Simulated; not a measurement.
# Where Rb sits on Ti(0001)

Rb atoms on one face of a Ti(0001) slab of four planes, one for every four atoms of the outermost plane. The atoms were relaxed with PBEsol. Deeper planes are drawn paler.

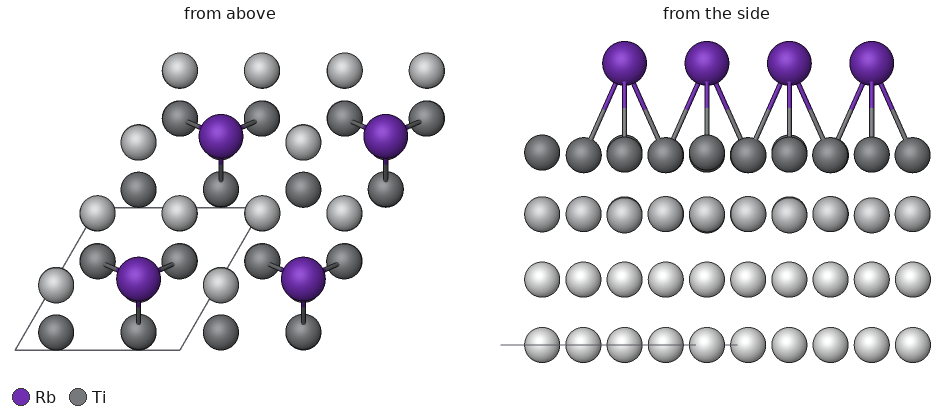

Each Rb sits in a hollow between three atoms, 3.26 Å above the outermost plane of Ti, with Rb–Ti distances of 3.66–3.77 Å. An atom of the second plane lies straight below, which makes it the hcp hollow. Whether another site would be lower in energy isn't told by this run.

Measured cost: 8.3 min on 4 threads of Arm Neoverse V1, shared host (relaxation of atoms and DOS, PBEsol, RbTi16, 17 atoms, k-mesh 6×6×1, cutoff 420 eV).
